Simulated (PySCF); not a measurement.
## Run report: C3H8FGaO, NMR shielding calculation

C3H8FGaO, computed with GIAO PBE0/pcSseg-1 NMR shielding, non-relativistic, gas phase (PySCF 2.14.0).

The geometry comes from this level: GFN2-xTB, coordinate held. Figures and captions count atoms from 1; the log counts them from 0 in places.

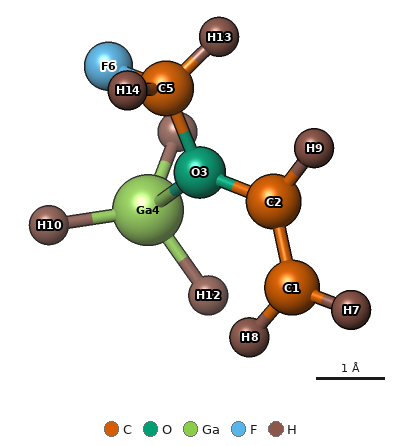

**Figure 1.** The input geometry (ball-and-stick view, seen at a tilt; atoms are numbered from 1 in the order of the input). Sticks mark near contacts. Bond lengths as drawn: C–C 1.32 Å, C–F 1.36 Å, C–H 1.07 to 1.10 Å, C–O 1.39 Å, Ga–H 1.54 to 1.56 Å and Ga–O 2.19 Å.

**Results in brief**

- outcome: converged
- total energy: −2218.166421 hartree
- HOMO: −7.33 eV
- LUMO: −0.44 eV
- dipole moment: 5.71 D
- isotropic shielding, C: 38.4 to 80.5 ppm
- isotropic shielding, O: 217.1 ppm
- isotropic shielding, Ga: 1414.0 ppm
- isotropic shielding, F: 338.1 ppm
- isotropic shielding, H: 25.6 to 26.8 ppm
- hardware: 1 CPU thread, shared host
- wall time: 19 s
- peak memory: 0.85 GiB

**Remarks**

Spin–orbit coupling is left out, which matters for the heavy atoms.

**Input file**
```
{"job": {"kind": "nmr", "xc": "PBE0", "basis": "pcSseg-1", "every": 1, "pop": false}, "charge": 0, "multiplicity": 1}
C      1.469127    -1.411442    -0.935959
C      0.745970    -0.326950    -1.122108
O      0.073427     0.273629    -0.070318
Ga    -1.178522    -0.543996     1.524257
C     -0.218825     1.625622    -0.220071
F     -1.104091     1.920145     0.764105
H      1.950876    -1.903002    -1.759790
H      1.564828    -1.844857     0.045773
H      0.602413     0.155255    -2.083037
H     -0.515975     0.170867     2.721541
H     -2.619911    -0.219178     1.067660
H     -0.718438    -2.007305     1.246914
H     -0.701605     1.842822    -1.187227
H      0.672823     2.256864    -0.067954
```

The first line tells a small driver script what to run in PySCF; the rest is the geometry in Å.

Run as:
```bash
OMP_NUM_THREADS=1 python <driver script> task.json out
```

**The program's output**
```
coarse grid: 53216 points
cycle   1  E = -2218.0404245822  dE =  1.336e-01  |g| = 1.100e+00  |ddm| = 3.233e+00
cycle   2  E = -2217.9494403262  dE =  9.098e-02  |g| = 1.336e+00  |ddm| = 1.149e+00
cycle   3  E = -2218.1631144689  dE = -2.137e-01  |g| = 1.315e-01  |ddm| = 7.257e-01
cycle   4  E = -2218.1655961566  dE = -2.482e-03  |g| = 6.930e-02  |ddm| = 1.111e-01
cycle   5  E = -2218.1663877545  dE = -7.916e-04  |g| = 1.249e-02  |ddm| = 4.723e-02
cycle   6  E = -2218.1664156640  dE = -2.791e-05  |g| = 5.306e-03  |ddm| = 1.124e-02
cycle   7  E = -2218.1664207778  dE = -5.114e-06  |g| = 6.296e-04  |ddm| = 3.790e-03
final grid: 112704 points
cycle   8  E = -2218.1664212000  dE = -2.589e-08  |g| = 7.644e-04  |ddm| = 1.445e-03
cycle   9  E = -2218.1664211354  dE =  6.461e-08  |g| = 1.035e-03  |ddm| = 1.112e-03
cycle  10  E = -2218.1664212982  dE = -1.628e-07  |g| = 7.942e-05  |ddm| = 5.958e-04
cycle  11  E = -2218.1664212994  dE = -1.269e-09  |g| = 1.532e-05  |ddm| = 5.590e-05
cycle  12  E = -2218.1664212995  dE = -4.866e-11  |g| = 5.693e-06  |ddm| = 1.357e-05
```

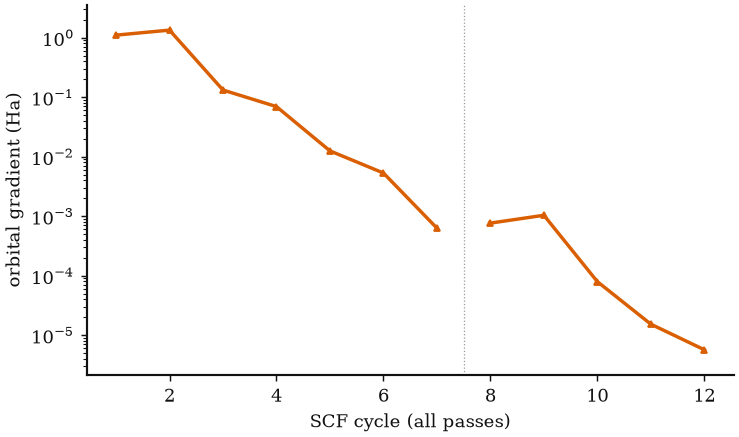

**Figure 2.** Convergence of the self-consistent field: orbital gradient against the SCF cycle. The dotted line marks the change from a coarse to the final integration grid. The first 7 cycles use a coarse grid, the final grid takes over at cycle 8, and the field converges after 12 cycles in all.

```
converged SCF energy = -2218.1664212995

GIAO shielding tensors (ppm)
atom      isotropic    diamagn.    paramagn.     s11        s22        s33       span
  0 C       74.658     255.551    -180.894    -35.784     91.060    168.697    204.481
  1 C       38.369     252.788    -214.419    -63.699     79.611     99.195    162.894
  2 O      217.130     406.096    -188.966    132.241    214.568    304.581    172.340
  3 Ga    1413.961    2638.555   -1224.594   1324.218   1372.277   1545.387    221.169
  4 C       80.530     240.636    -160.106     61.130     73.015    107.444     46.314
  5 F      338.115     474.175    -136.060    212.523    325.362    476.459    263.936
  6 H       26.425      28.511      -2.086     24.460     25.779     29.037      4.577
  7 H       25.822      31.761      -5.939     22.554     24.612     30.300      7.745
  8 H       25.608      30.281      -4.673     22.850     25.723     28.252      5.403
  9 H       26.791      29.933      -3.141     20.390     23.767     36.217     15.827
 10 H       26.753      29.658      -2.905     20.111     23.910     36.238     16.128
 11 H       26.761      30.534      -3.773     19.855     24.776     35.652     15.797
 12 H       26.171      28.646      -2.475     22.312     26.039     30.162      7.850
 13 H       25.970      28.247      -2.276     21.981     25.447     30.483      8.502
```

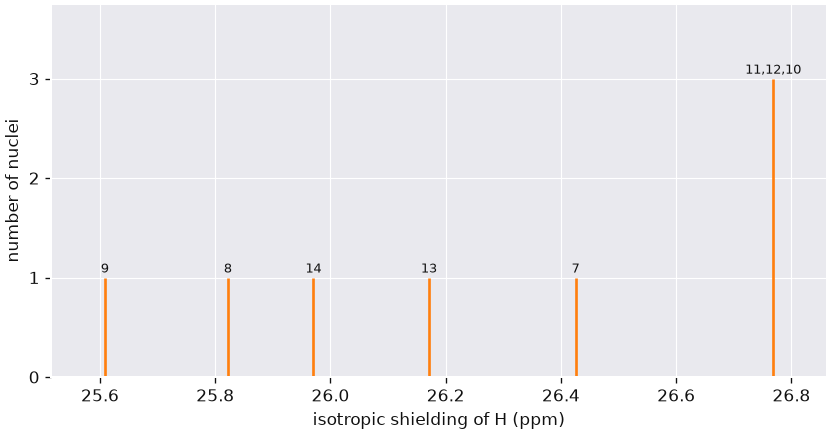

**Figure 3.** Isotropic shieldings of the hydrogen nuclei in this fixed geometry, labelled by atom number; shielding grows to the right, so chemical shift grows to the left. The least shielded is H9 (25.6 ppm), the most shielded H10 (26.8 ppm).

Hardware used: one thread of Arm Neoverse V1. The machine was shared with other jobs.
